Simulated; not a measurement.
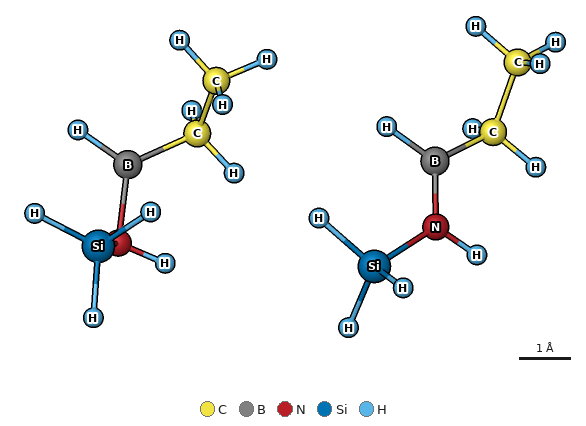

Two geometries of C2H10BNSi, drawn at one scale. One is the start of a relaxation, the other its converged end. A ball-and-stick model, seen from a free direction.

Theory: RKS B3LYP-D4/def2-SVP. (no spin polarisation; force threshold 0.015 eV/Å; at most 40 steps)

Which geometry has the lower energy?

The right one is the relaxed one. The run was meant to prepare an end point of a later path (torsion) calculation, from a guessed geometry; whether the relaxed structure still is that end point isn't judged here. The energy falls by 1.247 eV in 23 geometry steps. Largest force component: 3.7 eV/Å at the start, 0.0063 eV/Å at the end. An H atom moves most after the best rigid fit: 1.81 Å. Largest moves by element: H 1.81 Å, N 0.98 Å, B 0.63 Å, C 0.60 Å, Si 0.53 Å. Some distances before and after: B–N 1.605 → 1.410 Å, C–H 1.175 → 1.103 Å, C–C 1.468 → 1.537 Å, N–Si 1.794 → 1.761 Å. Bond angles that change, for instance: B–N–Si 103.6° → 127.8°, Si–N–H 105.1° → 116.1°, B–N–H 105.2° → 116.1°.

Timing: the B3LYP-D4/def2-SVP relaxation behind this (15 atoms in its input) took 49 s on 2 threads of Intel Xeon 6975P-C (Granite Rapids), with a peak memory of 0.3 GiB. The host was shared, and the program was a development build.
